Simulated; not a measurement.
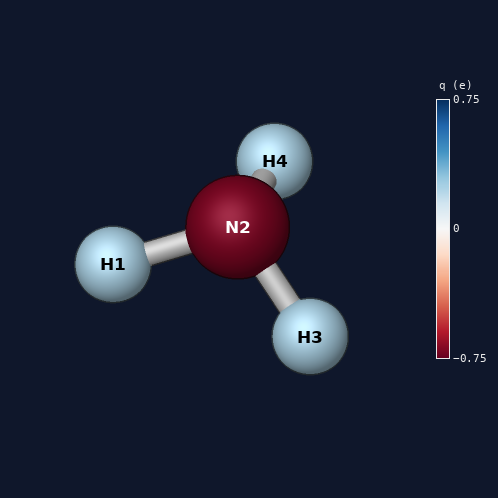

Atoms are coloured by their Mulliken charges. Computed geometry: PBE0-D4/def2-TZVP optimisation. Level of theory: RKS PBE0-D4/def2-TZVP.

List the Mulliken charges.

```
atom  value (e)
  H1       0.23
  N2      −0.70
  H3       0.23
  H4       0.23
```

Mulliken values depend strongly on the basis set and can even reverse the polarity of a bond.

Cost: the PBE0-D4/def2-TZVP vibrational analysis behind this (4 atoms in its input) took 0.75 s of wall time on 8 threads of Intel Xeon 6975P-C. The host was shared with other jobs. The program was a development build.
